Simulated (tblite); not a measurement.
Geometry relaxation, with input and output: C6H6BrPS (part 2 of 2)

C6H6BrPS; GFN2-xTB geometry optimisation, gas phase (tblite 0.8.0). It belongs to a series of runs on one base structure; here: H replaced by Br.

Geometry of the input (Å):
```
C  -2.8280  -0.3507  0.3610
S  -1.7218  -0.2315  -1.0707
C  -0.0246  0.1380  -0.5247
C  0.8029  -0.8846  -0.2537
C  2.0934  -0.8090  0.1740
C  2.7944  0.3495  0.3725
P  1.9168  1.8381  0.0671
C  0.2949  1.4804  -0.4401
Br -0.8848  2.8885  -0.8409
H  -3.9156  -0.4168  0.0640
H  -2.6318  -1.2604  0.9858
H  -2.7548  0.5639  0.9855
H  0.3832  -1.9048  -0.3531
H  2.6491  -1.7423  0.3536
H  3.8224  0.3497  0.7055
```

## Trajectory as extended XYZ, continued
```
15
Properties=species:S:1:pos:R:3:forces:R:3 step=43 energy=-699.56683
C    -2.6527   -0.2721    0.3829    0.0160   0.0030  -0.0250
S    -1.7580   -0.2934   -1.2021    0.0000  -0.0160   0.0140
C    -0.1180    0.0740   -0.5737    0.0140  -0.0080  -0.0150
C     0.7197   -0.9977   -0.3015   -0.0090  -0.0100   0.0310
C     2.0084   -0.8481    0.1847    0.0180   0.0040  -0.0500
C     2.6003    0.3796    0.3962   -0.0170  -0.0050   0.0220
P     1.8520    1.9220    0.1436   -0.0120  -0.0100   0.0370
C     0.2793    1.3859   -0.3936    0.0210  -0.0210   0.0000
Br   -0.9590    2.7975   -0.7446   -0.0050   0.0410  -0.0240
H    -3.6995   -0.4165    0.1380    0.0020  -0.0070   0.0110
H    -2.2930   -1.0843    1.0085   -0.0100   0.0190   0.0160
H    -2.5131    0.6888    0.8692   -0.0100  -0.0060   0.0030
H     0.3299   -1.9899   -0.4755    0.0060   0.0060   0.0050
H     2.5795   -1.7434    0.3931    0.0020   0.0150  -0.0140
H     3.6198    0.4056    0.7606   -0.0160  -0.0070  -0.0100
15
Properties=species:S:1:pos:R:3:forces:R:3 step=46 energy=-699.56794
C    -2.6508   -0.2671    0.3855    0.0160  -0.0010   0.0040
S    -1.7602   -0.2910   -1.2016   -0.0180  -0.0530   0.0000
C    -0.1178    0.0697   -0.5792    0.0090   0.0110   0.0180
C     0.7202   -1.0018   -0.3071    0.0240   0.0020  -0.0110
C     2.0102   -0.8483    0.1748   -0.0020  -0.0030   0.0300
C     2.5950    0.3796    0.4041   -0.0070  -0.0120  -0.0050
P     1.8436    1.9218    0.1579   -0.0020  -0.0260   0.0340
C     0.2782    1.3814   -0.3939   -0.0100   0.0210  -0.0200
Br   -0.9600    2.7945   -0.7595    0.0260   0.0090  -0.0050
H    -3.6980   -0.4216    0.1456    0.0270   0.0130   0.0130
H    -2.2850   -1.0709    1.0185   -0.0030  -0.0030  -0.0050
H    -2.5131    0.6958    0.8686   -0.0310   0.0090  -0.0130
H     0.3365   -1.9952   -0.4870   -0.0080   0.0140   0.0100
H     2.5835   -1.7417    0.3863    0.0020   0.0110  -0.0390
H     3.6133    0.4027    0.7727   -0.0230   0.0080  -0.0100
15
Properties=species:S:1:pos:R:3:forces:R:3 step=49 energy=-699.56930
C    -2.6397   -0.2579    0.3908   -0.0150  -0.0030   0.0320
S    -1.7655   -0.3023   -1.2030    0.0490  -0.0300   0.0040
C    -0.1174    0.0642   -0.5904   -0.0370   0.0040  -0.0030
C     0.7234   -1.0068   -0.3225   -0.0220   0.0290  -0.0220
C     2.0089   -0.8508    0.1672   -0.0210  -0.0120   0.0270
C     2.5825    0.3768    0.4174    0.0080   0.0130   0.0000
P     1.8274    1.9167    0.1830   -0.0270   0.0350  -0.0020
C     0.2727    1.3769   -0.4003   -0.0100   0.0050   0.0060
Br   -0.9620    2.7916   -0.7758    0.0290  -0.0130  -0.0020
H    -3.6870   -0.4268    0.1649   -0.0050   0.0090  -0.0040
H    -2.2633   -1.0471    1.0351    0.0170  -0.0210  -0.0010
H    -2.5110    0.7128    0.8599   -0.0110   0.0250  -0.0250
H     0.3447   -2.0002   -0.5098   -0.0200   0.0030   0.0050
H     2.5868   -1.7398    0.3739    0.0300  -0.0530  -0.0330
H     3.5953    0.4008    0.7955    0.0360   0.0110   0.0160
15
Properties=species:S:1:pos:R:3:forces:R:3 step=51 energy=-699.57021
C    -2.6344   -0.2524    0.3956   -0.0140  -0.0040   0.0050
S    -1.7661   -0.3113   -1.2027    0.0170  -0.0070   0.0180
C    -0.1190    0.0616   -0.5954   -0.0100  -0.0070  -0.0060
C     0.7248   -1.0083   -0.3318   -0.0160   0.0080   0.0150
C     2.0081   -0.8528    0.1640    0.0060  -0.0010  -0.0080
C     2.5758    0.3756    0.4258    0.0080   0.0080   0.0160
P     1.8148    1.9147    0.2030   -0.0070   0.0160  -0.0210
C     0.2687    1.3748   -0.4029    0.0040  -0.0190   0.0290
Br   -0.9596    2.7885   -0.7908   -0.0010   0.0050  -0.0040
H    -3.6812   -0.4292    0.1765   -0.0270  -0.0080  -0.0160
H    -2.2503   -1.0342    1.0440    0.0160  -0.0040   0.0120
H    -2.5141    0.7249    0.8535    0.0170   0.0130  -0.0250
H     0.3485   -2.0026   -0.5205   -0.0220   0.0130  -0.0050
H     2.5924   -1.7414    0.3590    0.0030  -0.0290  -0.0260
H     3.5873    0.4000    0.8084    0.0240   0.0140   0.0170
15
Properties=species:S:1:pos:R:3:forces:R:3 step=54 energy=-699.57079
C    -2.6375   -0.2532    0.3970   -0.0020  -0.0030  -0.0130
S    -1.7644   -0.3144   -1.1995   -0.0250  -0.0060  -0.0060
C    -0.1199    0.0615   -0.5931    0.0130   0.0020   0.0270
C     0.7244   -1.0073   -0.3290    0.0170  -0.0110   0.0170
C     2.0102   -0.8527    0.1624    0.0140   0.0050  -0.0080
C     2.5773    0.3762    0.4281    0.0040  -0.0110   0.0050
P     1.8129    1.9157    0.2076    0.0250  -0.0270  -0.0060
C     0.2686    1.3740   -0.3992   -0.0090   0.0100   0.0060
Br   -0.9550    2.7897   -0.7977   -0.0080   0.0000   0.0030
H    -3.6843   -0.4302    0.1741    0.0030  -0.0100  -0.0010
H    -2.2514   -1.0348    1.0459   -0.0090   0.0230   0.0090
H    -2.5174    0.7266    0.8504    0.0110  -0.0090  -0.0150
H     0.3454   -2.0007   -0.5175   -0.0060   0.0070  -0.0040
H     2.5959   -1.7441    0.3478   -0.0150   0.0190  -0.0180
H     3.5907    0.4017    0.8086   -0.0130   0.0100   0.0030
15
Properties=species:S:1:pos:R:3:forces:R:3 step=57 energy=-699.57115
C    -2.6369   -0.2518    0.3981    0.0020   0.0020  -0.0090
S    -1.7659   -0.3200   -1.1982    0.0160   0.0010  -0.0080
C    -0.1202    0.0600   -0.5921   -0.0140   0.0050   0.0170
C     0.7256   -1.0081   -0.3302   -0.0090   0.0080  -0.0060
C     2.0118   -0.8532    0.1593   -0.0070  -0.0050  -0.0010
C     2.5755    0.3750    0.4333    0.0010  -0.0020  -0.0090
P     1.8105    1.9132    0.2125   -0.0010   0.0050  -0.0030
C     0.2664    1.3728   -0.3976    0.0020   0.0060  -0.0010
Br   -0.9544    2.7894   -0.8033   -0.0040  -0.0100   0.0080
H    -3.6834   -0.4334    0.1771    0.0070  -0.0050   0.0090
H    -2.2469   -1.0266    1.0527   -0.0140   0.0130   0.0060
H    -2.5162    0.7313    0.8438   -0.0060  -0.0020  -0.0090
H     0.3450   -1.9998   -0.5235    0.0100  -0.0060   0.0030
H     2.5973   -1.7449    0.3375    0.0130  -0.0050  -0.0010
H     3.5874    0.4039    0.8164    0.0030  -0.0060   0.0040
15
Properties=species:S:1:pos:R:3:forces:R:3 step=60 energy=-699.57129
C    -2.6358   -0.2505    0.3973   -0.0010   0.0030   0.0010
S    -1.7652   -0.3222   -1.1990    0.0040   0.0000   0.0050
C    -0.1215    0.0599   -0.5902    0.0050  -0.0040  -0.0050
C     0.7254   -1.0080   -0.3316    0.0010  -0.0030   0.0030
C     2.0118   -0.8539    0.1579    0.0020   0.0000   0.0010
C     2.5748    0.3740    0.4348   -0.0010   0.0040  -0.0040
P     1.8092    1.9122    0.2149   -0.0010   0.0070  -0.0020
C     0.2653    1.3729   -0.3970    0.0020  -0.0050   0.0060
Br   -0.9560    2.7875   -0.8048   -0.0060   0.0010   0.0080
H    -3.6821   -0.4354    0.1806   -0.0070  -0.0010  -0.0060
H    -2.2453   -1.0208    1.0562    0.0020  -0.0020   0.0040
H    -2.5160    0.7340    0.8394   -0.0080   0.0130  -0.0070
H     0.3463   -2.0001   -0.5263    0.0050  -0.0010   0.0010
H     2.5988   -1.7455    0.3331    0.0060  -0.0010  -0.0010
H     3.5858    0.4039    0.8206   -0.0020  -0.0100  -0.0040
15
Properties=species:S:1:pos:R:3:forces:R:3 step=62 energy=-699.57135
C    -2.6371   -0.2508    0.3967   -0.0050   0.0030   0.0060
S    -1.7640   -0.3221   -1.1984   -0.0100  -0.0040   0.0030
C    -0.1216    0.0603   -0.5884    0.0130  -0.0030  -0.0050
C     0.7254   -1.0077   -0.3304    0.0120  -0.0090   0.0050
C     2.0124   -0.8539    0.1578    0.0070   0.0040   0.0010
C     2.5757    0.3743    0.4335   -0.0010  -0.0010   0.0000
P     1.8105    1.9131    0.2135    0.0040  -0.0070   0.0020
C     0.2660    1.3731   -0.3959   -0.0040   0.0010   0.0020
Br   -0.9560    2.7876   -0.8036   -0.0040   0.0000   0.0090
H    -3.6835   -0.4359    0.1791    0.0000   0.0000  -0.0080
H    -2.2479   -1.0213    1.0566    0.0030   0.0050  -0.0010
H    -2.5179    0.7340    0.8384   -0.0090   0.0070  -0.0060
H     0.3466   -1.9999   -0.5248    0.0010  -0.0020   0.0010
H     2.5999   -1.7458    0.3320   -0.0030   0.0110  -0.0010
H     3.5869    0.4031    0.8195   -0.0050  -0.0040  -0.0080
15
Properties=species:S:1:pos:R:3:forces:R:3 step=65 energy=-699.57150
C    -2.6392   -0.2492    0.3971   -0.0060   0.0050   0.0000
S    -1.7628   -0.3250   -1.1962   -0.0080  -0.0060   0.0020
C    -0.1201    0.0592   -0.5867   -0.0050  -0.0030  -0.0010
C     0.7273   -1.0088   -0.3301    0.0010  -0.0010  -0.0090
C     2.0143   -0.8540    0.1565    0.0030   0.0000  -0.0050
C     2.5757    0.3745    0.4329    0.0070  -0.0040   0.0080
P     1.8111    1.9134    0.2136   -0.0040  -0.0100   0.0060
C     0.2660    1.3725   -0.3937   -0.0040  -0.0010  -0.0040
Br   -0.9580    2.7864   -0.8006    0.0030  -0.0080   0.0110
H    -3.6847   -0.4383    0.1777    0.0070   0.0020  -0.0070
H    -2.2494   -1.0162    1.0612    0.0020   0.0200  -0.0050
H    -2.5239    0.7392    0.8323   -0.0090  -0.0070   0.0030
H     0.3498   -2.0010   -0.5262   -0.0050  -0.0060   0.0010
H     2.6037   -1.7450    0.3273    0.0000   0.0040   0.0070
H     3.5857    0.4001    0.8207    0.0170   0.0140  -0.0070
15
Properties=species:S:1:pos:R:3:forces:R:3 step=68 energy=-699.57182
C    -2.6387   -0.2408    0.3980    0.0070   0.0060  -0.0220
S    -1.7630   -0.3349   -1.1944    0.0180   0.0020  -0.0070
C    -0.1190    0.0542   -0.5886   -0.0280  -0.0100   0.0000
C     0.7312   -1.0130   -0.3364   -0.0150   0.0110  -0.0130
C     2.0168   -0.8552    0.1518   -0.0060  -0.0080  -0.0060
C     2.5730    0.3730    0.4376    0.0110   0.0020  -0.0030
P     1.8048    1.9102    0.2230   -0.0170   0.0110   0.0040
C     0.2620    1.3685   -0.3909    0.0130  -0.0270   0.0020
Br   -0.9663    2.7791   -0.7940    0.0060  -0.0020   0.0080
H    -3.6814   -0.4441    0.1813   -0.0140  -0.0040  -0.0020
H    -2.2393   -0.9928    1.0725   -0.0010   0.0070   0.0130
H    -2.5330    0.7555    0.8158   -0.0100   0.0060   0.0160
H     0.3562   -2.0058   -0.5353    0.0000   0.0060  -0.0020
H     2.6104   -1.7432    0.3180    0.0110  -0.0280   0.0130
H     3.5819    0.3973    0.8273    0.0250   0.0280  -0.0010
15
Properties=species:S:1:pos:R:3:forces:R:3 step=70 energy=-699.57237
C    -2.6445   -0.2286    0.3953    0.0100   0.0060  -0.0170
S    -1.7605   -0.3501   -1.1895    0.0190   0.0110  -0.0260
C    -0.1188    0.0461   -0.5847   -0.0080  -0.0170  -0.0010
C     0.7376   -1.0183   -0.3414    0.0020   0.0030   0.0060
C     2.0243   -0.8567    0.1435    0.0040  -0.0110   0.0100
C     2.5757    0.3714    0.4404    0.0080   0.0020  -0.0290
P     1.7989    1.9062    0.2346   -0.0100   0.0040   0.0110
C     0.2584    1.3608   -0.3822    0.0100  -0.0290   0.0100
Br   -0.9771    2.7674   -0.7764    0.0110   0.0080   0.0020
H    -3.6821   -0.4538    0.1772   -0.0250  -0.0120   0.0080
H    -2.2346   -0.9567    1.0889   -0.0120  -0.0050   0.0220
H    -2.5580    0.7786    0.7903   -0.0080   0.0150   0.0140
H     0.3649   -2.0125   -0.5399    0.0100   0.0180  -0.0110
H     2.6250   -1.7416    0.3023   -0.0060  -0.0320   0.0080
H     3.5864    0.3957    0.8273   -0.0050   0.0370  -0.0070
15
Properties=species:S:1:pos:R:3:forces:R:3 step=73 energy=-699.57325
C    -2.6652   -0.2211    0.3867   -0.0170  -0.0020   0.0130
S    -1.7527   -0.3595   -1.1811   -0.0170   0.0080  -0.0060
C    -0.1170    0.0387   -0.5676    0.0370   0.0090  -0.0080
C     0.7466   -1.0214   -0.3331    0.0240  -0.0180   0.0240
C     2.0389   -0.8574    0.1376    0.0120  -0.0050   0.0160
C     2.5918    0.3722    0.4284   -0.0040  -0.0060  -0.0230
P     1.8057    1.9043    0.2350    0.0030  -0.0160   0.0160
C     0.2620    1.3528   -0.3666   -0.0180   0.0230   0.0120
Br   -0.9785    2.7601   -0.7465    0.0110   0.0040  -0.0020
H    -3.6964   -0.4643    0.1524    0.0090  -0.0080   0.0140
H    -2.2601   -0.9321    1.1014   -0.0150  -0.0060  -0.0030
H    -2.6029    0.7920    0.7721    0.0060   0.0120  -0.0190
H     0.3727   -2.0154   -0.5266    0.0170  -0.0120  -0.0180
H     2.6436   -1.7418    0.2890   -0.0230  -0.0100   0.0030
H     3.6070    0.4009    0.8049   -0.0240   0.0250  -0.0190
15
Properties=species:S:1:pos:R:3:forces:R:3 step=76 energy=-699.57385
C    -2.6699   -0.2143    0.3854    0.0000  -0.0010   0.0070
S    -1.7516   -0.3639   -1.1800    0.0040   0.0030   0.0330
C    -0.1136    0.0338   -0.5663   -0.0090   0.0050   0.0030
C     0.7520   -1.0256   -0.3324   -0.0140   0.0050  -0.0110
C     2.0445   -0.8601    0.1361   -0.0090  -0.0040  -0.0070
C     2.5938    0.3712    0.4242   -0.0040   0.0000   0.0130
P     1.8021    1.9008    0.2433   -0.0040   0.0090   0.0020
C     0.2594    1.3487   -0.3596    0.0020   0.0040   0.0090
Br   -0.9809    2.7556   -0.7371    0.0000   0.0070  -0.0050
H    -3.6979   -0.4706    0.1507    0.0100   0.0040   0.0100
H    -2.2623   -0.9150    1.1096   -0.0090   0.0110  -0.0160
H    -2.6175    0.8045    0.7595    0.0040  -0.0220  -0.0280
H     0.3806   -2.0195   -0.5309    0.0110  -0.0140  -0.0090
H     2.6489   -1.7447    0.2836    0.0010  -0.0100   0.0120
H     3.6081    0.4069    0.7996    0.0170   0.0040  -0.0120
15
Properties=species:S:1:pos:R:3:forces:R:3 step=79 energy=-699.57416
C    -2.6767   -0.2046    0.3833    0.0010  -0.0040  -0.0050
S    -1.7486   -0.3768   -1.1726    0.0030  -0.0050  -0.0060
C    -0.1121    0.0275   -0.5613   -0.0080  -0.0050   0.0110
C     0.7581   -1.0303   -0.3356    0.0030   0.0040  -0.0050
C     2.0518   -0.8625    0.1293   -0.0030   0.0030   0.0020
C     2.5966    0.3695    0.4244   -0.0020   0.0010   0.0080
P     1.7976    1.8971    0.2554    0.0010   0.0020  -0.0010
C     0.2566    1.3430   -0.3494   -0.0010  -0.0060   0.0070
Br   -0.9875    2.7482   -0.7228    0.0060   0.0040  -0.0050
H    -3.6992   -0.4805    0.1496   -0.0120   0.0020   0.0000
H    -2.2646   -0.8830    1.1243    0.0060  -0.0060   0.0090
H    -2.6401    0.8227    0.7321    0.0000   0.0060  -0.0010
H     0.3915   -2.0258   -0.5375    0.0050   0.0070  -0.0090
H     2.6595   -1.7463    0.2704   -0.0010   0.0040   0.0080
H     3.6125    0.4098    0.7962    0.0020  -0.0080  -0.0140
15
Properties=species:S:1:pos:R:3:forces:R:3 step=81 energy=-699.57422
C    -2.6795   -0.2034    0.3825   -0.0060  -0.0030  -0.0010
S    -1.7474   -0.3802   -1.1702   -0.0060  -0.0070  -0.0150
C    -0.1123    0.0261   -0.5584    0.0040   0.0020   0.0060
C     0.7599   -1.0308   -0.3363    0.0060  -0.0030   0.0050
C     2.0536   -0.8626    0.1281    0.0050   0.0040   0.0070
C     2.5980    0.3695    0.4243   -0.0020   0.0000   0.0000
P     1.7981    1.8968    0.2563   -0.0010  -0.0060   0.0000
C     0.2567    1.3415   -0.3463   -0.0090   0.0030   0.0060
Br   -0.9877    2.7476   -0.7187    0.0080  -0.0020  -0.0030
H    -3.7011   -0.4826    0.1481   -0.0050   0.0010   0.0000
H    -2.2675   -0.8770    1.1281    0.0050  -0.0040   0.0060
H    -2.6463    0.8258    0.7255    0.0010   0.0080   0.0050
H     0.3945   -2.0264   -0.5392    0.0020   0.0050  -0.0100
H     2.6619   -1.7465    0.2685   -0.0040   0.0100   0.0040
H     3.6148    0.4101    0.7935    0.0000  -0.0090  -0.0090
15
Properties=species:S:1:pos:R:3:forces:R:3 step=84 energy=-699.57431
C    -2.6793   -0.2043    0.3827    0.0000   0.0020   0.0000
S    -1.7481   -0.3796   -1.1715   -0.0010  -0.0050   0.0010
C    -0.1129    0.0261   -0.5578   -0.0010   0.0020  -0.0050
C     0.7598   -1.0305   -0.3362   -0.0060  -0.0010   0.0060
C     2.0528   -0.8623    0.1298   -0.0040   0.0010   0.0040
C     2.5972    0.3697    0.4250    0.0050   0.0010  -0.0050
P     1.7976    1.8969    0.2562    0.0000   0.0000   0.0020
C     0.2556    1.3415   -0.3450   -0.0010   0.0010   0.0030
Br   -0.9858    2.7486   -0.7209   -0.0010  -0.0010  -0.0020
H    -3.7018   -0.4814    0.1492    0.0030  -0.0020   0.0000
H    -2.2664   -0.8793    1.1271   -0.0030   0.0040  -0.0030
H    -2.6444    0.8249    0.7268    0.0010  -0.0020   0.0030
H     0.3956   -2.0258   -0.5420   -0.0010  -0.0010  -0.0060
H     2.6603   -1.7461    0.2721    0.0030   0.0030   0.0000
H     3.6152    0.4095    0.7903    0.0050  -0.0030   0.0030
```

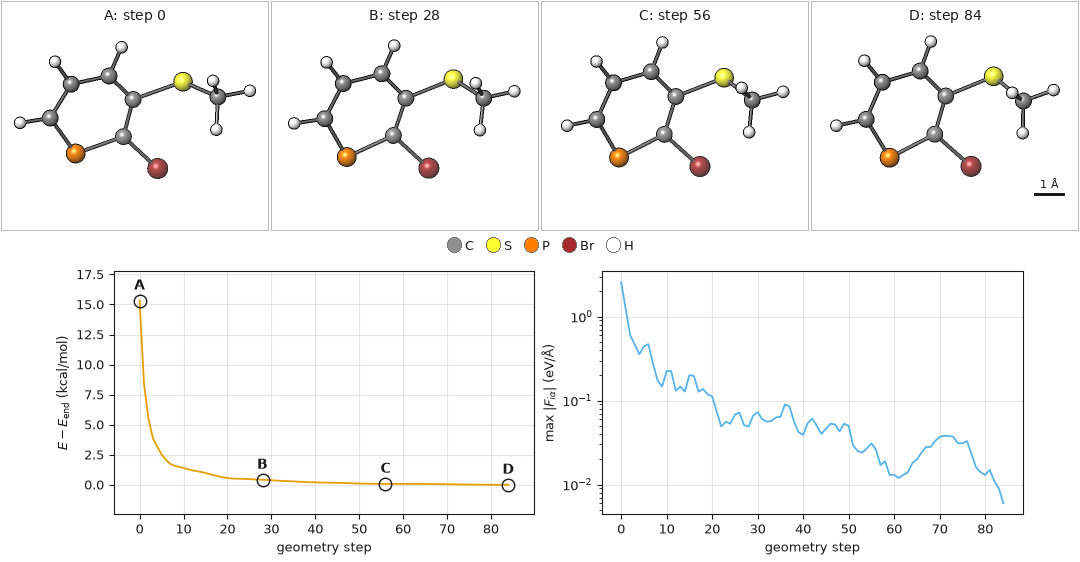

*Frames of the relaxation (ball-and-stick view, seen at a tilt) above the curves, on which the letters mark them (steps are counted from 0).*

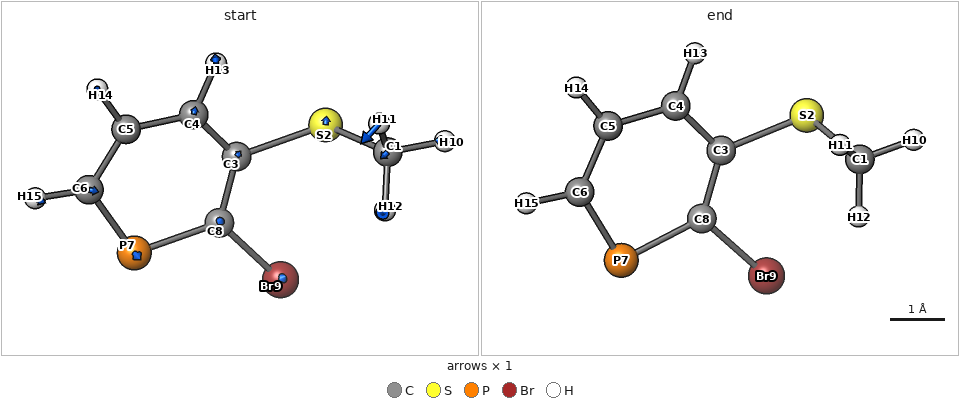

*Before (left) and after (right) the relaxation, at one scale (ball-and-stick view, seen at a tilt). The blue arrows give the displacements, at true length.*

The energy falls by 15.3 kcal/mol in 84 geometry steps. Largest force component: 2.6 eV/Å at the start, 0.006 eV/Å at the end. The atom that moves furthest after the best rigid fit is H11 (0.54 Å). By element the largest moves are H 0.54 Å, P 0.24 Å, Br 0.22 Å, C 0.21 Å, S 0.18 Å. Among the contacts that change: C3–C4 1.343 → 1.388 Å, C1–H10 1.129 → 1.085 Å, C1–H11 1.121 → 1.086 Å, C8–Br9 1.880 → 1.914 Å. Among the angles that change: C1–S2–C3 110.2° → 98.8°, C6–P7–C8 110.1° → 99.3°, C3–C8–P7 115.7° → 126.2°. (Atoms are counted from 1 in the order of the input.)

## Summary

| quantity | value |
| --- | --- |
| outcome | converged |
| total energy | −699.5743 eV |
| hardware | 1 CPU thread, shared host |
| wall time | 0.79 s |
| peak memory | 0.18 GiB |

Hardware used: one thread of Arm Neoverse V1. The machine was shared with other jobs.
